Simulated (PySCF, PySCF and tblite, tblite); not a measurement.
# C₉H₁₂N+: a path driven as rotation about a bond, and NMR exchange, part 2 of 2

PySCF and tblite. Atoms count from 0. Earlier steps stand in the parts before.

### Step 9. Barriers, rates and exchange

Job settings and geometry (Å):

```
{"job": {"smiles": "[CH2+]c1ccc(N(C)C)cc1", "charge": 1, "mult": 1, "motion": "rotation", "what": "aryl amine", "atoms": [4, 5], "drives": [{"terms": [["t", [3, 4, 5, 6], 0.25], ["t", [3, 4, 5, 7], 0.25], ["t", [8, 4, 5, 6], 0.25], ["t", [8, 4, 5, 7], 0.25]], "by": 180, "n": 12}], "flip": [4, 5], "study": "path", "level": {"kind": "nmr", "xc": "PBE0", "basis": "pcSseg-1", "solvent": "chloroform"}, "fields": [80, 100, 270], "first": 4, "seed": 242, "kind": "path"}, "charge": 1, "multiplicity": 1}
C     -1.289865     3.810743    -1.629372
C     -0.977568     2.602699    -1.104048
C     -1.608495     2.111355     0.093753
C     -1.301534     0.904048     0.615486
C     -0.312035     0.057527     0.011541
N     -0.001137    -1.118668     0.530367
C     -0.754636    -1.702596     1.616624
C      1.113636    -1.901320     0.047311
C      0.325727     0.542921    -1.179352
C      0.003577     1.741417    -1.712207
H     -0.814826     4.175331    -2.525037
H     -2.024212     4.451619    -1.170103
H     -2.338459     2.742139     0.577753
H     -1.785166     0.589056     1.524887
H     -0.574027    -2.774633     1.642924
H     -0.449320    -1.280231     2.577211
H     -1.823782    -1.545177     1.483107
H      1.972761    -1.269228    -0.171877
H      1.409084    -2.615123     0.812725
H      0.840906    -2.457796    -0.852893
H      1.050921    -0.074603    -1.682311
H      0.479208     2.076901    -2.621207
```

What it wrote:

```text
stationary points (kcal/mol above the start)
  n  kind          group   xTB      DFT    lowest mode
  0  minimum      C2       0.00     0.00      64.1
  1  saddle       Cs      30.53    31.95    -675.9
  2  minimum      C2      -0.00     0.00      64.6

GFN2-xTB energies: T/K, barrier G, reaction G (kcal/mol), k forward, k back (1/s)
 150.00    28.23     0.00   4.55e-29   4.56e-29
 200.00    28.23     0.00   1.17e-18   1.17e-18
 250.00    28.22     0.00   2.21e-12   2.21e-12
 298.15    28.21     0.00    2.6e-08    2.6e-08
 350.00    28.20     0.00   3.61e-05   3.62e-05
 400.00    28.18     0.00     0.0067    0.00671
 500.00    28.14     0.00       10.4       10.4

PBE0/pcSseg-1 + D3(BJ), IEF-PCM chloroform energies: T/K, barrier G, reaction G (kcal/mol), k forward, k back (1/s)
 150.00    29.65     0.00   3.89e-31   3.89e-31
 200.00    29.65     0.00   3.29e-20    3.3e-20
 250.00    29.64     0.00   1.27e-13   1.27e-13
 298.15    29.63     0.00   2.37e-09   2.37e-09
 350.00    29.62     0.00   4.69e-06    4.7e-06
 400.00    29.60     0.00    0.00112    0.00112
 500.00    29.56     0.00       2.49        2.5
```

Barriers by level (kcal/mol; entropies in cal/(mol K)). Zero-point and thermal terms come from xTB in every row. ΔG‡ leaves symmetry out; the rate counts equivalent paths (a factor of 2); effective ΔG‡, where given, is the barrier that would give that rate by Eyring's equation alone:

| level | ΔE‡ | with zero-point | ΔH‡ | ΔS‡ | ΔG‡ (298 K) | ΔE of reaction | k at 298 K (1/s) | effective ΔG‡ |
| --- | --- | --- | --- | --- | --- | --- | --- | --- |
| GFN2-xTB | 30.53 | 28.16 | 28.06 | -0.5 | 28.21 | 0.00 | 2.6e-08 | 27.80 |
| PBE0/pcSseg-1 + D3(BJ), IEF-PCM chloroform | 31.95 | 29.57 | 29.48 | -0.5 | 29.63 | 0.00 | 2.4e-09 | 29.22 |

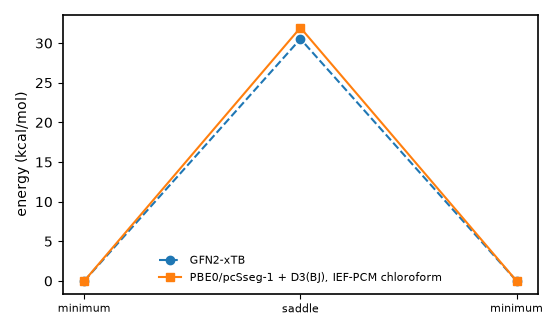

The xTB stationary points, at both levels.

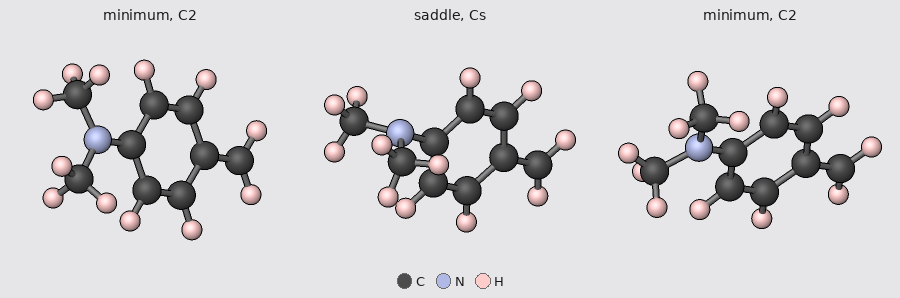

The stationary points in order.

### Step 10. Shieldings, start: PBE0/pcSseg-1 in cyclohexane

Job settings and geometry (Å):

```
{"job": {"kind": "nmr", "xc": "PBE0", "basis": "pcSseg-1", "solvent": "cyclohexane", "pop": false}, "charge": 1, "multiplicity": 1}
C     -1.289865     3.810743    -1.629372
C     -0.977568     2.602699    -1.104048
C     -1.608495     2.111355     0.093753
C     -1.301534     0.904048     0.615486
C     -0.312035     0.057527     0.011541
N     -0.001137    -1.118668     0.530367
C     -0.754636    -1.702596     1.616624
C      1.113636    -1.901320     0.047311
C      0.325727     0.542921    -1.179352
C      0.003577     1.741417    -1.712207
H     -0.814826     4.175331    -2.525037
H     -2.024212     4.451619    -1.170103
H     -2.338459     2.742139     0.577753
H     -1.785166     0.589056     1.524887
H     -0.574027    -2.774633     1.642924
H     -0.449320    -1.280231     2.577211
H     -1.823782    -1.545177     1.483107
H      1.972761    -1.269228    -0.171877
H      1.409084    -2.615123     0.812725
H      0.840906    -2.457796    -0.852893
H      1.050921    -0.074603    -1.682311
H      0.479208     2.076901    -2.621207
```

What it wrote:

```text
coarse grid: 18280 points
cycle   1  E = -404.0694247671  dE =  1.846e+00  |g| = 3.965e-01  |ddm| = 4.443e+00
cycle   2  E = -403.9943058513  dE =  7.512e-02  |g| = 6.847e-01  |ddm| = 9.898e-01
cycle   3  E = -404.1070186694  dE = -1.127e-01  |g| = 1.186e-01  |ddm| = 6.516e-01
cycle   4  E = -404.1100326989  dE = -3.014e-03  |g| = 5.825e-02  |ddm| = 1.530e-01
cycle   5  E = -404.1109341502  dE = -9.015e-04  |g| = 1.450e-02  |ddm| = 6.194e-02
cycle   6  E = -404.1109833453  dE = -4.920e-05  |g| = 4.810e-03  |ddm| = 1.450e-02
cycle   7  E = -404.1109888460  dE = -5.501e-06  |g| = 1.332e-03  |ddm| = 4.604e-03
final grid: 176328 points
cycle   8  E = -404.1690395134  dE = -5.323e-05  |g| = 8.304e-03  |ddm| = 5.277e-02
cycle   9  E = -404.1690402318  dE = -7.185e-07  |g| = 8.347e-03  |ddm| = 1.446e-02
cycle  10  E = -404.1690569234  dE = -1.669e-05  |g| = 1.620e-03  |ddm| = 7.033e-03
cycle  11  E = -404.1690575083  dE = -5.849e-07  |g| = 3.183e-04  |ddm| = 1.395e-03
cycle  12  E = -404.1690575225  dE = -1.419e-08  |g| = 1.569e-04  |ddm| = 3.041e-04
cycle  13  E = -404.1690575282  dE = -5.703e-09  |g| = 5.772e-05  |ddm| = 1.918e-04
cycle  14  E = -404.1690575291  dE = -9.077e-10  |g| = 1.388e-05  |ddm| = 6.268e-05
converged SCF energy = -404.1690575291

GIAO shielding tensors (ppm)
atom      isotropic    diamagn.    paramagn.     s11        s22        s33       span
  0 C       14.504     244.267    -229.764    -88.955    -20.099    152.565    241.520
  1 C       44.135     262.903    -218.768    -59.623     11.730    180.298    239.922
  2 C       32.275     250.653    -218.378    -78.133     16.178    158.780    236.912
  3 C       62.803     256.899    -194.096    -35.590     55.364    168.634    204.224
  4 C       20.522     256.062    -235.540    -48.857    -33.257    143.679    192.536
  5 N      103.528     334.782    -231.254      6.178    109.446    194.959    188.781
  6 C      143.111     246.338    -103.227    118.417    128.298    182.617     64.201
  7 C      143.094     248.093    -105.000    118.369    128.295    182.617     64.248
  8 C       62.793     257.455    -194.662    -35.613     55.385    168.606    204.219
  9 C       32.283     251.445    -219.161    -78.150     16.174    158.826    236.976
 10 H       23.877      27.007      -3.130     20.097     23.418     28.115      8.018
 11 H       23.876      26.693      -2.818     20.094     23.416     28.117      8.023
 12 H       23.546      31.895      -8.349     20.991     22.350     27.296      6.304
 13 H       24.422      32.886      -8.464     20.186     23.220     29.860      9.675
 14 H       28.130      28.652      -0.523     23.206     27.719     33.464     10.258
 15 H       27.767      29.160      -1.392     24.121     25.082     34.100      9.979
 16 H       27.992      29.599      -1.607     23.258     27.173     33.545     10.288
 17 H       27.990      31.078      -3.088     23.243     27.194     33.533     10.290
 18 H       28.130      29.652      -1.522     23.208     27.713     33.470     10.262
 19 H       27.765      29.612      -1.848     24.130     25.063     34.101      9.971
 20 H       24.425      33.874      -9.448     20.195     23.225     29.856      9.661
 21 H       23.542      32.726      -9.184     20.988     22.349     27.290      6.302
```

Run time: 38 s. Hardware: 1 thread of Arm Neoverse V2, shared host; peak memory 1.2 GiB.

This run: HOMO -9.25 eV, LUMO -5.27 eV.

### Step 11. Single-point energy, saddle of leg 1: PBE0/pcSseg-1 in cyclohexane

Job settings and geometry (Å):

```
{"job": {"kind": "sp", "xc": "PBE0", "basis": "pcSseg-1", "solvent": "cyclohexane", "pop": false}, "charge": 1, "multiplicity": 1}
C     -0.861002     3.382514    -1.481370
C     -0.561794     2.179048    -0.895996
C     -0.676865     1.996292     0.518610
C     -0.375766     0.791339     1.093069
C      0.051965    -0.288218     0.302784
N      0.349565    -1.506444     0.940000
C     -0.585379    -2.581562     0.726129
C      1.743283    -1.865152     1.007818
C      0.172690    -0.132559    -1.090438
C     -0.124196     1.064945    -1.680462
H     -0.776038     3.525714    -2.546543
H     -1.191022     4.224742    -0.894879
H     -1.005697     2.826709     1.124784
H     -0.460688     0.647745     2.159422
H     -0.466044    -3.055717    -0.256327
H     -0.424574    -3.339663     1.491592
H     -1.602655    -2.202687     0.809196
H      2.126020    -2.253963     0.055721
H      2.331246    -0.993412     1.289881
H      1.867052    -2.637927     1.765322
H      0.502240    -0.968662    -1.689059
H     -0.032341     1.186916    -2.749253
```

What it wrote:

```text
coarse grid: 18280 points
cycle   1  E = -404.0274345691  dE =  1.774e+00  |g| = 3.399e-01  |ddm| = 4.445e+00
cycle   2  E = -404.0254997425  dE =  1.935e-03  |g| = 3.640e-01  |ddm| = 7.961e-01
cycle   3  E = -404.0574021282  dE = -3.190e-02  |g| = 6.400e-02  |ddm| = 3.647e-01
cycle   4  E = -404.0579299768  dE = -5.278e-04  |g| = 4.568e-02  |ddm| = 9.939e-02
cycle   5  E = -404.0584838276  dE = -5.539e-04  |g| = 9.939e-03  |ddm| = 4.988e-02
cycle   6  E = -404.0585074580  dE = -2.363e-05  |g| = 3.878e-03  |ddm| = 1.335e-02
cycle   7  E = -404.0585111594  dE = -3.701e-06  |g| = 9.371e-04  |ddm| = 3.838e-03
final grid: 176328 points
cycle   8  E = -404.1168968285  dE = -5.379e-05  |g| = 8.490e-03  |ddm| = 5.918e-02
cycle   9  E = -404.1168952914  dE =  1.537e-06  |g| = 8.921e-03  |ddm| = 2.030e-02
cycle  10  E = -404.1169150945  dE = -1.980e-05  |g| = 2.028e-03  |ddm| = 1.127e-02
cycle  11  E = -404.1169162064  dE = -1.112e-06  |g| = 3.507e-04  |ddm| = 2.244e-03
cycle  12  E = -404.1169162348  dE = -2.843e-08  |g| = 1.575e-04  |ddm| = 5.122e-04
cycle  13  E = -404.1169162408  dE = -5.926e-09  |g| = 3.269e-05  |ddm| = 2.124e-04
cycle  14  E = -404.1169162410  dE = -2.910e-10  |g| = 1.346e-05  |ddm| = 5.362e-05
converged SCF energy = -404.1169162410
```

Wall time 20 s (1 thread of Arm Neoverse V2, shared host); peak memory 0.94 GiB.

This run: HOMO -8.19 eV, LUMO -6.52 eV.

### Step 12. Second level: PBE0/pcSseg-1 + D3(BJ), IEF-PCM cyclohexane

The job, as its differences from that of step 9:

```diff
@@ -1,2 +1,2 @@
-{"job": {"smiles": "[CH2+]c1ccc(N(C)C)cc1", "charge": 1, "mult": 1, "motion": "rotation", "what": "aryl amine", "atoms": [4, 5], "drives": [{"terms": [["t", [3, 4, 5, 6], 0.25], ["t", [3, 4, 5, 7], 0.25], ["t", [8, 4, 5, 6], 0.25], ["t", [8, 4, 5, 7], 0.25]], "by": 180, "n": 12}], "flip": [4, 5], "study": "path", "level": {"kind": "nmr", "xc": "PBE0", "basis": "pcSseg-1", "solvent": "chloroform"}, "fields": [80, 100, 270], "first": 4, "seed": 242, "kind": "path"}, "charge": 1, "multiplicity": 1}
+{"job": {"smiles": "[CH2+]c1ccc(N(C)C)cc1", "charge": 1, "mult": 1, "motion": "rotation", "what": "aryl amine", "atoms": [4, 5], "drives": [{"terms": [["t", [3, 4, 5, 6], 0.25], ["t", [3, 4, 5, 7], 0.25], ["t", [8, 4, 5, 6], 0.25], ["t", [8, 4, 5, 7], 0.25]], "by": 180, "n": 12}], "flip": [4, 5], "study": "path", "level": {"kind": "nmr", "xc": "PBE0", "basis": "pcSseg-1", "solvent": "cyclohexane", "wide": true}, "fields": [80, 100, 270], "first": 4, "seed": 242, "kind": "pathvar"}, "charge": 1, "multiplicity": 1}
 C     -1.289865     3.810743    -1.629372
```

What it wrote:

```text
stationary points (kcal/mol above the start)
  n  kind          group   xTB      DFT    lowest mode
  0  minimum      C2       0.00     0.00      64.1
  1  saddle       Cs      30.53    32.72    -675.9
  2  minimum      C2      -0.00     0.00      64.6

GFN2-xTB energies: T/K, barrier G, reaction G (kcal/mol), k forward, k back (1/s)
 150.00    28.23     0.00   4.55e-29   4.56e-29
 200.00    28.23     0.00   1.17e-18   1.17e-18
 250.00    28.22     0.00   2.21e-12   2.21e-12
 298.15    28.21     0.00    2.6e-08    2.6e-08
 350.00    28.20     0.00   3.61e-05   3.62e-05
 400.00    28.18     0.00     0.0067    0.00671
 500.00    28.14     0.00       10.4       10.4

PBE0/pcSseg-1 + D3(BJ), IEF-PCM chloroform energies: T/K, barrier G, reaction G (kcal/mol), k forward, k back (1/s)
 150.00    29.65     0.00   3.89e-31   3.89e-31
 200.00    29.65     0.00   3.29e-20    3.3e-20
 250.00    29.64     0.00   1.27e-13   1.27e-13
 298.15    29.63     0.00   2.37e-09   2.37e-09
 350.00    29.62     0.00   4.69e-06    4.7e-06
 400.00    29.60     0.00    0.00112    0.00112
 500.00    29.56     0.00       2.49        2.5

PBE0/pcSseg-1 + D3(BJ), IEF-PCM cyclohexane energies: T/K, barrier G, reaction G (kcal/mol), k forward, k back (1/s)
 150.00    30.42     0.00   2.97e-32   2.97e-32
 200.00    30.42     0.00   4.78e-21   4.79e-21
 250.00    30.41     0.00   2.71e-14   2.72e-14
 298.15    30.40     0.00   6.48e-10    6.5e-10
 350.00    30.38     0.00   1.56e-06   1.56e-06
 400.00    30.37     0.00   0.000428   0.000429
 500.00    30.33     0.00       1.15       1.16
```

Barriers by level (kcal/mol; entropies in cal/(mol K)). Zero-point and thermal terms come from xTB in every row. ΔG‡ leaves symmetry out; the rate counts equivalent paths (a factor of 2); effective ΔG‡, where given, is the barrier that would give that rate by Eyring's equation alone:

| level | ΔE‡ | with zero-point | ΔH‡ | ΔS‡ | ΔG‡ (298 K) | ΔE of reaction | k at 298 K (1/s) | effective ΔG‡ |
| --- | --- | --- | --- | --- | --- | --- | --- | --- |
| GFN2-xTB | 30.53 | 28.16 | 28.06 | -0.5 | 28.21 | 0.00 | 2.6e-08 | 27.80 |
| PBE0/pcSseg-1 + D3(BJ), IEF-PCM chloroform | 31.95 | 29.57 | 29.48 | -0.5 | 29.63 | 0.00 | 2.4e-09 | 29.22 |
| PBE0/pcSseg-1 + D3(BJ), IEF-PCM cyclohexane | 32.72 | 30.34 | 30.25 | -0.5 | 30.40 | 0.00 | 6.5e-10 | 29.99 |

### Step 13. What came out

The summary covers parts 1 to 2.

| quantity | value |
| --- | --- |
| barrier (PBE0/pcSseg-1 + D3(BJ), IEF-PCM chloroform) | ΔE‡ 31.9, ΔG‡(298 K) 29.6 kcal/mol |
| barrier (GFN2-xTB) | ΔE‡ 30.5 kcal/mol |
| rate at 298 K | 2.4e-09 s⁻¹ |
| end of the path | the start, renumbered or mirrored |
| stages that failed or stayed incomplete | 1 |

**Reading.** The barrier is 31.9 kcal/mol at the DFT level (xTB: 30.5); with thermal terms and the count of paths the DFT value gives a rate of 2.4e-09 s⁻¹ at 298 K. An error of 1.4 kcal/mol changes that rate tenfold. No two sites that the motion interchanges differ enough in shielding to show exchange. PBE0/pcSseg-1 + D3(BJ), IEF-PCM cyclohexane moves the barrier from 31.9 to 32.7 kcal/mol.
